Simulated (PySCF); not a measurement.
**Geometry relaxation of CH$_{5}$FOSi**

CH$_{5}$FOSi, computed with PBE0-D3(BJ)/def2-SVP geometry optimisation, gas phase (PySCF 2.14.0).

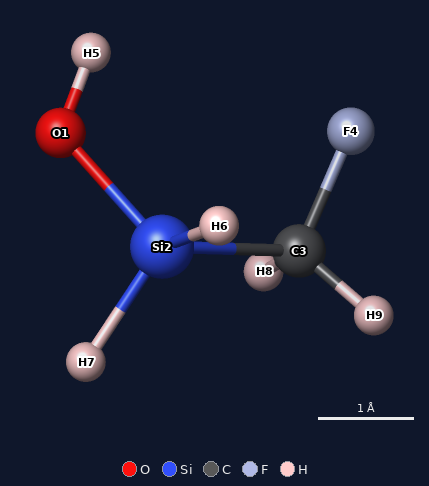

Figure 1. The input geometry (ball-and-stick view, seen at a tilt; atoms are numbered from 1 in the order of the input). Bond lengths as drawn: C–F 1.37 Å, C–H 1.07 to 1.09 Å, C–Si 1.93 Å, H–O 0.94 Å, H–Si 1.46 to 1.47 Å and O–Si 1.65 Å.

Input file:
```
{"job": {"xc": "PBE0", "basis": "def2-SVP", "d3": "d3bj", "grid": 1, "shake": 0.01, "kind": "geom"}, "charge": 0, "multiplicity": 1}
O      1.668550    -0.563820     0.608690
Si     0.667690     0.554600    -0.081250
C     -1.082970    -0.215230    -0.372980
F     -1.517210    -0.700690     0.835540
H      1.354730    -1.099130     1.315490
H      0.492410     1.728850     0.783780
H      1.308750     0.830540    -1.363290
H     -1.028860    -1.059620    -1.053450
H     -1.805280     0.507350    -0.706260
```

The first line tells a small driver script what to run in PySCF; the rest is the geometry in Å.

Command:
```bash
OMP_NUM_THREADS=1 python <driver script> task.json out
```

What the program printed:
```
step   0  E = -505.08827126  max force = 0.025497
step   1  E = -505.09192245  max force = 0.005460
step   2  E = -505.09215198  max force = 0.002026
step   3  E = -505.09218743  max force = 0.000834
step   4  E = -505.09219781  max force = 0.000492
step   5  E = -505.09220568  max force = 0.000659
step   6  E = -505.09221523  max force = 0.001016
step   7  E = -505.09222404  max force = 0.000973
step   8  E = -505.09223623  max force = 0.000827
step   9  E = -505.09225458  max force = 0.000873
step  10  E = -505.09227404  max force = 0.000923
step  11  E = -505.09228786  max force = 0.000840
step  12  E = -505.09229451  max force = 0.000443
optimisation converged
```

Trajectory as extended XYZ (Å, eV, eV/Å), 11 of the 13 frames kept, from step=0 to step=12:
```
9
Properties=species:S:1:pos:R:3:forces:R:3 step=0 energy=-13744.15192
O     1.6685   -0.5638    0.6087    0.5902   0.3154  -0.6918
Si    0.6677    0.5546   -0.0813   -0.7240  -0.7567  -0.0701
C    -1.0830   -0.2152   -0.3730    1.3111   0.0899   0.6257
F    -1.5172   -0.7007    0.8355   -0.1698  -0.2441   0.8148
H     1.3547   -1.0991    1.3155   -0.4643  -0.5958   0.9247
H     0.4924    1.7288    0.7838   -0.0414   0.4522   0.1843
H     1.3088    0.8305   -1.3633    0.1447   0.3941  -0.4975
H    -1.0289   -1.0596   -1.0534   -0.0217  -0.3055  -0.6472
H    -1.8053    0.5073   -0.7063   -0.6248   0.6504  -0.6429
9
Properties=species:S:1:pos:R:3:forces:R:3 step=1 energy=-13744.25128
O     1.6707   -0.6634    0.5520   -0.0236  -0.2280   0.2006
Si    0.6637    0.4575   -0.1494   -0.0993   0.1428   0.1202
C    -1.0503   -0.3278   -0.3676   -0.0919   0.0643  -0.0344
F    -1.4570   -0.8122    0.8731    0.0832   0.0589  -0.1357
H     1.2944   -1.1715    1.2867    0.0925   0.2335  -0.2808
H     0.5123    1.6859    0.6928   -0.0272  -0.0580   0.0381
H     1.2370    0.8721   -1.4606    0.0142  -0.1314  -0.0111
H    -1.0225   -1.1677   -1.0872   -0.0207   0.0225   0.0593
H    -1.8014    0.4000   -0.7360    0.0728  -0.1045   0.0438
9
Properties=species:S:1:pos:R:3:forces:R:3 step=2 energy=-13744.25752
O     1.6733   -0.6630    0.5463    0.0429  -0.0592   0.0055
Si    0.6609    0.4601   -0.1438   -0.0275   0.1042  -0.0123
C    -1.0499   -0.3233   -0.3699   -0.0187   0.0172  -0.0249
F    -1.4513   -0.8045    0.8700    0.0043   0.0035   0.0201
H     1.2942   -1.1617    1.2776   -0.0031   0.0266  -0.0033
H     0.5073    1.6823    0.7047   -0.0171  -0.0351   0.0282
H     1.2373    0.8515   -1.4594    0.0118  -0.0441  -0.0121
H    -1.0228   -1.1662   -1.0833    0.0049  -0.0002   0.0003
H    -1.8020    0.3977   -0.7383    0.0024  -0.0128  -0.0015
9
Properties=species:S:1:pos:R:3:forces:R:3 step=4 energy=-13744.25877
O     1.6734   -0.6681    0.5394   -0.0025  -0.0047  -0.0246
Si    0.6614    0.4617   -0.1463    0.0049  -0.0086  -0.0066
C    -1.0514   -0.3185   -0.3715    0.0057   0.0019  -0.0080
F    -1.4491   -0.7930    0.8728   -0.0042   0.0013   0.0095
H     1.2936   -1.1515    1.2800   -0.0023  -0.0004   0.0253
H     0.5052    1.6726    0.7162    0.0003   0.0017   0.0012
H     1.2425    0.8371   -1.4644    0.0011   0.0097   0.0044
H    -1.0234   -1.1655   -1.0800    0.0012  -0.0046   0.0031
H    -1.8054    0.3981   -0.7425   -0.0042   0.0036  -0.0044
9
Properties=species:S:1:pos:R:3:forces:R:3 step=5 energy=-13744.25898
O     1.6713   -0.6749    0.5358   -0.0235  -0.0036  -0.0084
Si    0.6625    0.4599   -0.1484    0.0071  -0.0339   0.0110
C    -1.0526   -0.3160   -0.3729    0.0007   0.0000  -0.0005
F    -1.4510   -0.7847    0.8739   -0.0010   0.0053  -0.0037
H     1.2940   -1.1464    1.2859    0.0103   0.0099   0.0025
H     0.5084    1.6674    0.7191    0.0035   0.0075  -0.0064
H     1.2460    0.8335   -1.4657    0.0004   0.0155   0.0041
H    -1.0256   -1.1663   -1.0776   -0.0007  -0.0014   0.0047
H    -1.8061    0.4002   -0.7465    0.0032   0.0006  -0.0034
9
Properties=species:S:1:pos:R:3:forces:R:3 step=6 energy=-13744.25924
O     1.6664   -0.6899    0.5300   -0.0416   0.0018   0.0143
Si    0.6647    0.4540   -0.1510    0.0078  -0.0522   0.0265
C    -1.0555   -0.3106   -0.3761   -0.0055  -0.0027   0.0135
F    -1.4588   -0.7665    0.8744    0.0013   0.0097  -0.0209
H     1.2972   -1.1379    1.2991    0.0234   0.0169  -0.0244
H     0.5165    1.6577    0.7230    0.0057   0.0100  -0.0117
H     1.2530    0.8272   -1.4659   -0.0004   0.0158   0.0016
H    -1.0315   -1.1675   -1.0731   -0.0027   0.0026   0.0045
H    -1.8051    0.4063   -0.7568    0.0120  -0.0017  -0.0034
9
Properties=species:S:1:pos:R:3:forces:R:3 step=7 energy=-13744.25948
O     1.6592   -0.7116    0.5251   -0.0431   0.0120   0.0319
Si    0.6674    0.4434   -0.1520    0.0074  -0.0500   0.0285
C    -1.0601   -0.3027   -0.3817   -0.0087  -0.0059   0.0291
F    -1.4757   -0.7392    0.8721    0.0001   0.0107  -0.0326
H     1.3057   -1.1284    1.3189    0.0276   0.0141  -0.0398
H     0.5284    1.6446    0.7273    0.0055   0.0068  -0.0106
H     1.2631    0.8174   -1.4633   -0.0021   0.0083  -0.0022
H    -1.0411   -1.1684   -1.0678   -0.0038   0.0047   0.0013
H    -1.8000    0.4176   -0.7748    0.0170  -0.0008  -0.0055
9
Properties=species:S:1:pos:R:3:forces:R:3 step=8 energy=-13744.25982
O     1.6507   -0.7377    0.5245   -0.0244   0.0206   0.0344
Si    0.6704    0.4279   -0.1500    0.0037  -0.0251   0.0159
C    -1.0663   -0.2926   -0.3900   -0.0072  -0.0099   0.0425
F    -1.5052   -0.7030    0.8644   -0.0042   0.0081  -0.0348
H     1.3216   -1.1195    1.3454    0.0192   0.0040  -0.0361
H     0.5425    1.6286    0.7321    0.0026  -0.0008  -0.0030
H     1.2754    0.8027   -1.4568   -0.0043  -0.0048  -0.0068
H    -1.0539   -1.1684   -1.0631   -0.0030   0.0053  -0.0032
H    -1.7883    0.4348   -0.8027    0.0175   0.0025  -0.0088
9
Properties=species:S:1:pos:R:3:forces:R:3 step=10 energy=-13744.26085
O     1.6416   -0.7770    0.5402    0.0367   0.0012  -0.0132
Si    0.6738    0.3948   -0.1356   -0.0051   0.0475  -0.0232
C    -1.0775   -0.2747   -0.4072    0.0057  -0.0117   0.0340
F    -1.5882   -0.6307    0.8343   -0.0150   0.0006  -0.0077
H     1.3655   -1.1106    1.3985   -0.0160  -0.0122   0.0218
H     0.5627    1.6002    0.7427   -0.0040  -0.0119   0.0129
H     1.2912    0.7639   -1.4391   -0.0061  -0.0216  -0.0078
H    -1.0766   -1.1663   -1.0592    0.0028  -0.0019  -0.0062
H    -1.7455    0.4732   -0.8710    0.0009   0.0100  -0.0107
9
Properties=species:S:1:pos:R:3:forces:R:3 step=11 energy=-13744.26122
O     1.6419   -0.7877    0.5487    0.0398  -0.0092  -0.0225
Si    0.6748    0.3835   -0.1283   -0.0083   0.0432  -0.0226
C    -1.0811   -0.2686   -0.4120    0.0064  -0.0064   0.0171
F    -1.6260   -0.6019    0.8198   -0.0109   0.0001  -0.0006
H     1.3829   -1.1084    1.4169   -0.0205  -0.0091   0.0311
H     0.5684    1.5903    0.7488   -0.0013  -0.0085   0.0102
H     1.2925    0.7440   -1.4343   -0.0047  -0.0132  -0.0037
H    -1.0826   -1.1655   -1.0568    0.0040  -0.0044  -0.0017
H    -1.7238    0.4871   -0.8991   -0.0046   0.0075  -0.0073
9
Properties=species:S:1:pos:R:3:forces:R:3 step=12 energy=-13744.26140
O     1.6431   -0.7921    0.5530    0.0228  -0.0092  -0.0115
Si    0.6756    0.3792   -0.1247   -0.0080   0.0171  -0.0104
C    -1.0822   -0.2656   -0.4136    0.0017   0.0003   0.0034
F    -1.6459   -0.5869    0.8124   -0.0032   0.0007   0.0014
H     1.3887   -1.1070    1.4250   -0.0134  -0.0024   0.0164
H     0.5718    1.5856    0.7529    0.0018  -0.0026   0.0033
H     1.2916    0.7325   -1.4335   -0.0020  -0.0019  -0.0003
H    -1.0835   -1.1658   -1.0540    0.0035  -0.0033   0.0014
H    -1.7124    0.4928   -0.9138   -0.0033   0.0013  -0.0037
```

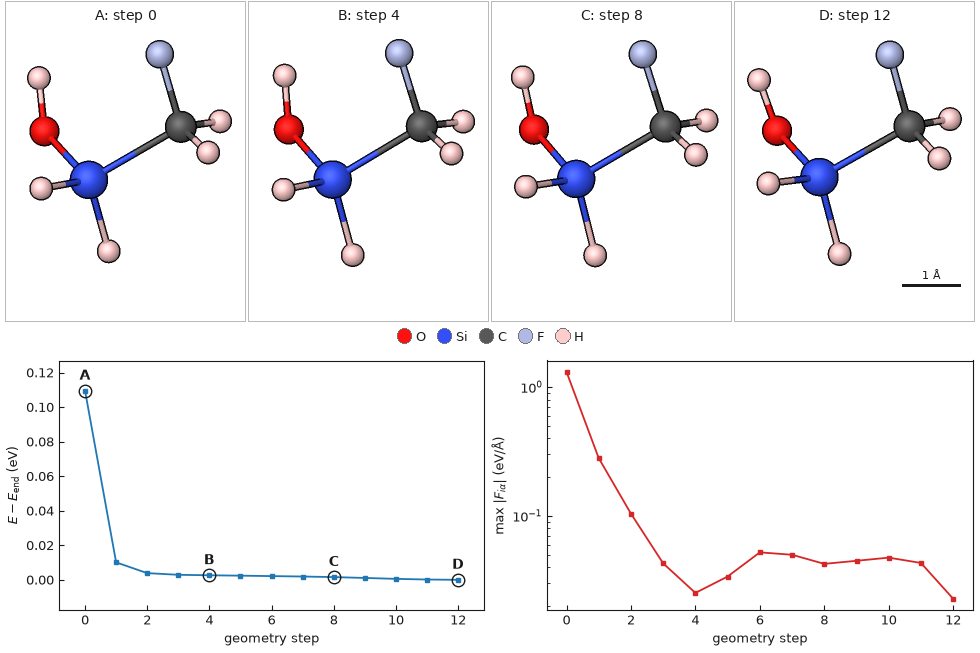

Figure 2. Frames of the relaxation (ball-and-stick view, seen at a tilt) above the curves, on which the letters mark them (steps are counted from 0).

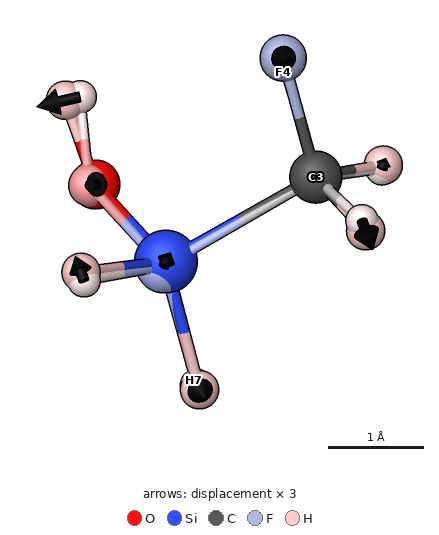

Figure 3. Start (faint) and end (solid) with the displacements as black arrows, magnified 3 times (ball-and-stick view, seen at a tilt). The two geometries are laid on each other by the best rigid fit. The energy falls by 0.109 eV in 12 geometry steps. The largest force component goes from 1.3 to 0.023 eV/Å. The atom that moves furthest after the best rigid fit is H5 (0.16 Å). By element the largest moves are H 0.16 Å, F 0.12 Å, O 0.12 Å, Si 0.06 Å, C 0.01 Å. Distances before and after: Si2–C3 1.935 → 1.895 Å, C3–H9 1.075 → 1.106 Å, Si2–H7 1.460 → 1.489 Å, Si2–H6 1.469 → 1.495 Å. Among the angles that change: H6–Si2–H7 114.7° → 110.7°, H8–C3–H9 111.2° → 107.2°, O1–Si2–H7 103.2° → 106.5°. (Atoms are counted from 1 in the order of the input.)

Key numbers:

```tsv
quantity	value
outcome	converged
total energy	−505.092295 hartree
dipole moment	0.52 D
point group	C1
hardware	1 CPU thread, shared host
wall time	25 s
peak memory	0.36 GiB
```

Hardware used: one thread of Arm Neoverse V1. The machine was shared with other jobs.
